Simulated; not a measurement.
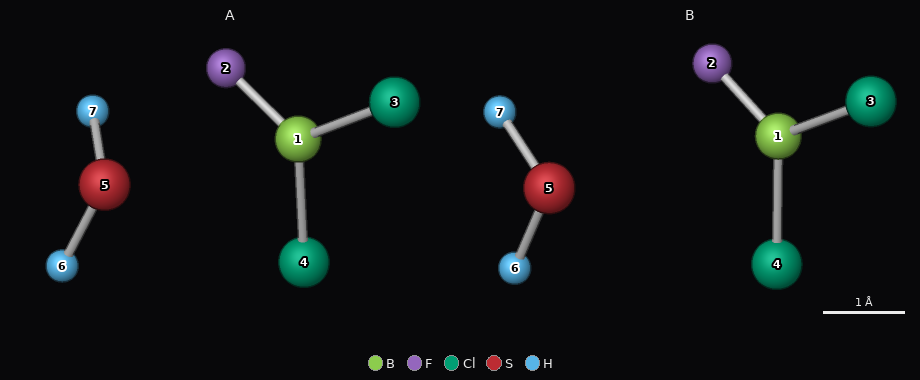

Two geometries of BH₂SCl₂F, drawn at one scale. One is the start of a relaxation, the other its converged end. The picture is a ball-and-stick view, seen from a free direction.

Level of theory: RHF/def2-SVP. Settings: no spin polarisation; force threshold 0.03 eV/Å; at most 50 steps.

Which one is relaxed?

Answer. Structure B is the relaxed one. The run was meant to prepare an end point of a later path (reaction) calculation, from a guessed geometry; whether the relaxed structure still is that end point isn't judged here. After 13 accepted moves (15 points after the start) the energy has fallen by 0.174 eV. Largest force component: 1 eV/Å at the start, 0.02 eV/Å at the end. The line search rejected the trial steps at points 5, 9 of the run, counted from 0. The forces were under the threshold at step 12 (counted from 0), but the run went on from there. The atom that moves furthest after the best rigid fit is H7 (0.76 Å). Largest moves by element: H 0.76 Å, F 0.39 Å, B 0.29 Å, Cl 0.22 Å, S 0.21 Å. Among the contacts that change: S5–H7 1.369 → 1.335 Å, B1–F2 1.312 → 1.300 Å. The run took 44 s on 1 thread of Arm Neoverse V1 (shared host), peak memory 0.18 GiB.

Limits of the set-up: Hartree-Fock leaves out electron correlation.
